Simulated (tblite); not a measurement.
## Frequency calculation of C$_{2}$H$_{6}$Si

System: C$_{2}$H$_{6}$Si.
Method: GFN2-xTB harmonic vibrations, gas phase (tblite 0.8.0).

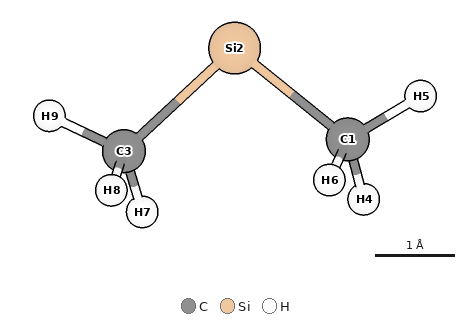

*The structure (ball-and-stick view, seen at a tilt; atoms are numbered from 1 in the order of the input).*

## The input
```
{"job": {"kind": "ir", "xc": "GFN2-xTB", "basis": "xTB"}, "charge": 0, "multiplicity": 1}
C     -1.351521    -1.078702    -1.350863
Si    -0.214976    -0.114414    -0.130678
C     -1.490891     0.193061     1.278780
H     -2.190926    -0.464449    -1.678147
H     -0.812985    -1.391866    -2.243374
H     -1.764687    -1.976269    -0.889480
H     -2.339665     0.779815     0.926463
H     -1.884124    -0.744727     1.672311
H     -1.048614     0.733940     2.113160
```

The first line tells a small driver script what to run in tblite; the rest is the geometry in Å.

Run on 1 CPU thread, shared host.

Command:
```bash
OMP_NUM_THREADS=1 python <driver script> task.json out
```

## The program's output
```
mode    cm-1     km/mol
  1      14.1      0.00
  2      83.9      0.19
  3     226.8      6.27
  4     664.3     46.29
  5     685.8     91.55
  6     705.5      2.76
  7     716.0      0.13
  8     799.9     37.30
  9     847.6     78.09
 10    1365.3      0.07
 11    1371.7      1.80
 12    1482.3      0.00
 13    1489.2      0.69
 14    1500.6      0.01
 15    1507.7      1.15
 16    2982.0      3.84
 17    2985.7      5.83
 18    2987.0     34.51
 19    2989.8     60.12
 20    3018.0     43.58
 21    3019.6     30.64
ZPE 188.070  H(298)-E 205.449  G(298)-E 115.277 kJ/mol  S 302.44 J/(mol K)
```

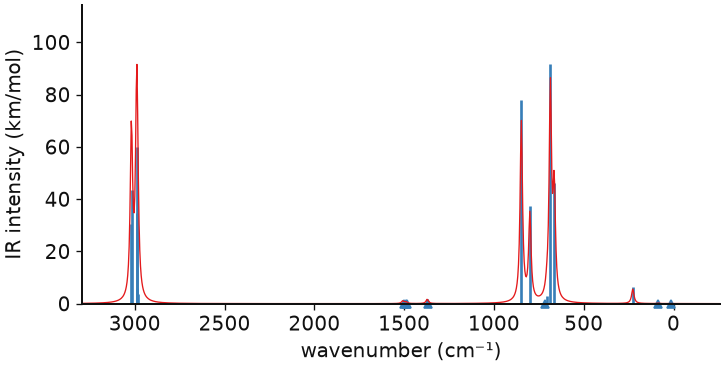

*Harmonic infrared spectrum, unscaled: sticks (degenerate modes added up, dark ones marked on the axis) with a Lorentzian envelope of 16 cm⁻¹ full width, scaled to the tallest stick.*

21 modes from 14 to 3020 cm⁻¹, none imaginary. The strongest line is at 686 cm⁻¹ (92 km/mol).

## Summary

| quantity | value |
| --- | --- |
| outcome | converged |
| total energy | −244.7600 eV |
| zero-point energy | 44.9500 kcal/mol |
| peak memory | 0.48 GiB |

Time and hardware: a run of the GFN2-xTB harmonic vibrations calculation behind this (9 atoms in its input) took 0.17 s (wall time) on one thread of Arm Neoverse V1. The machine was shared with other jobs.
